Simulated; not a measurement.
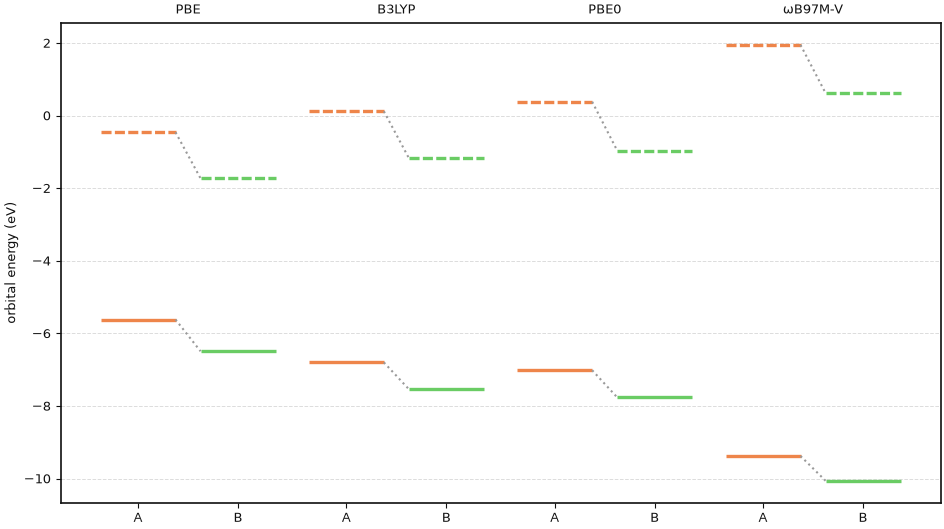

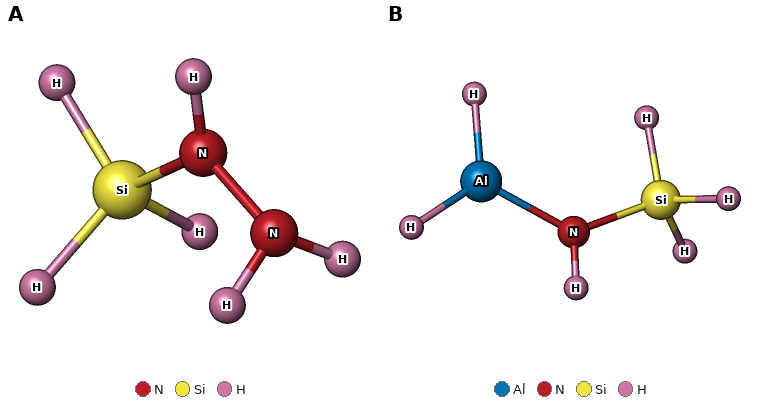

One change: A, SiN₂H₆ (SMILES NN[SiH3]), becomes B, AlSiNH₆ (SMILES [AlH2][NH][SiH3]). NH₂ on N is replaced by AlH₂. HOMO (solid) and LUMO (dashed) computed in def2-TZVPP at PBE0-D4/def2-TZVP geometries, both minima by their frequencies, gas phase. Empty levels above zero depend strongly on the basis.

> What does the change do to HOMO and LUMO?

PBE: the HOMO falls by 0.87 eV, the LUMO falls by 1.27 eV, and the separation goes from 5.16 to 4.76 eV. B3LYP: the HOMO falls by 0.74 eV, the LUMO falls by 1.29 eV, and the separation goes from 6.92 to 6.37 eV. PBE0: the HOMO falls by 0.75 eV, the LUMO falls by 1.34 eV, and the separation goes from 7.40 to 6.80 eV. ωB97M-V: the HOMO falls by 0.68 eV, the LUMO falls by 1.33 eV, and the separation goes from 11.33 to 10.68 eV.

> Do the functionals agree on the effect?

They agree on the direction for both levels; the HOMO shift lies between −0.87 and −0.68 eV and the LUMO shift between −1.34 and −1.27 eV, while the separations themselves differ by up to 6.2 eV between functionals.
